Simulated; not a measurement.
C₂H₃CdN (CdMe(CN))

```yaml
atoms:
  - { symbol: Cd, position_ang: [0.0006, 0.0054, -0.6002] }
  - { symbol: C, position_ang: [-0.0034, -0.0146, 1.4993] }
  - { symbol: H, position_ang: [0.7779, 0.6658, 1.8905] }
  - { symbol: H, position_ang: [0.1970, -1.0390, 1.8695] }
  - { symbol: H, position_ang: [-0.9890, 0.3164, 1.8807] }
  - { symbol: C, position_ang: [0.0056, 0.0261, -2.6821] }
  - { symbol: N, position_ang: [0.0113, 0.0399, -3.8578] }
```

Geometry: PBE-D4/def2-SVP; core potentials replace the inner electrons of Cd.

Theory: RKS PBE0-D4/def2-TZVP.

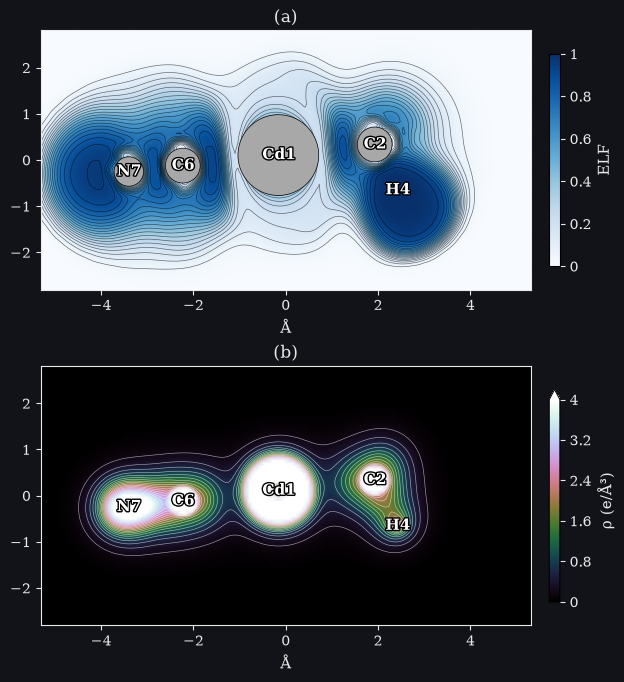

Figure 1. (a) electron localisation function; (b) electron density on the plane of atoms Cd1, C2 and H4. Grey discs cover the atomic cores in the ELF map.

Q: Interpret the plot.

A:
- The plane passes through Cd, C, H and N nuclei.
- C–N (1.18 Å): ρ at the midpoint is about 3.6 e/Å³; the ELF peaks at about 0.85 between the atoms; a short, multiple covalent bond.
- C–Cd (2.08 Å): ρ at the midpoint is about 0.73 e/Å³; the ELF peaks at about 0.90 in the valence shell of C, 0.6 Å from its nucleus, and is about 0.25 at the midpoint.
- C–H (1.11 Å): ρ is about 1.9 e/Å³ halfway; the ELF climbs to about 1 towards the hydrogen, as it does in any bond to H: an ordinary covalent bond to hydrogen.
- The ELF also peaks beside N7, away from the bonds: lone-pair regions.

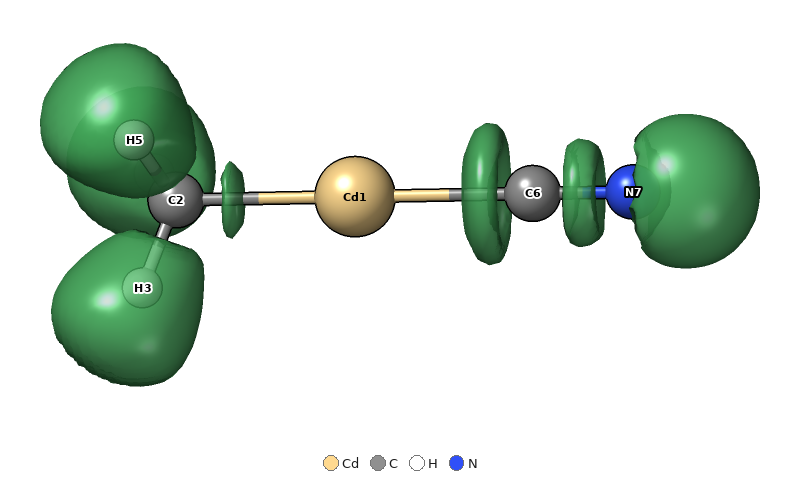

Figure 2. Isosurface of the electron localisation function at 0.8 (green), seen across its widest extent. Only the valence region is drawn (cores and ρ < 0.01 e/Å³ removed).

Q: Where are the electrons localised?

A: At this value the surface marks out one region between bonded C–N atoms (shared pairs), three regions around hydrogen nuclei, two lobes of the valence shell of C pointing towards Cd (polar bonds) and one lobe on N, pointing away from the bonds (lone pairs).

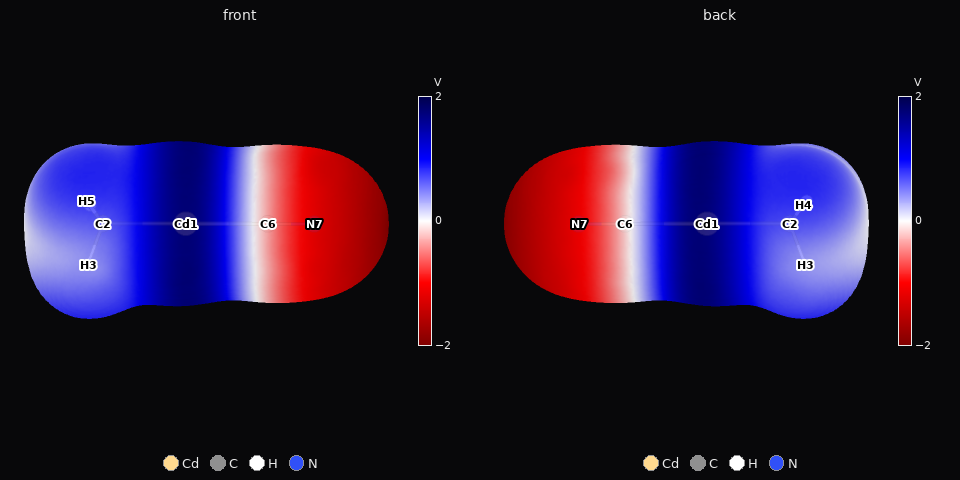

Figure 3. The molecular electrostatic potential painted on the density surface at 0.001 e/bohr³, seen from the front and from behind; the colour scale runs from red (negative) to blue (positive).

Q: Where is the surface potential most negative and most positive?

A: The most negative region (about −1.9 V, or −44 kcal/mol for a unit charge) lies over N7, the most positive (about +1.7 V, or +39 kcal/mol for a unit charge) over Cd1. N7 is a likely acceptor of a hydrogen bond.

Time and hardware: the PBE0-D4/def2-TZVP single point behind this (7 atoms in its input) needed 1.3 s of wall time on 4 threads of Arm Neoverse V2. Launch command: `dft run in.yaml --threads 4 --pin off --events-out ev --progress --plain --max-ram 3916MiB`. The host was shared with other jobs. The program was a development build.
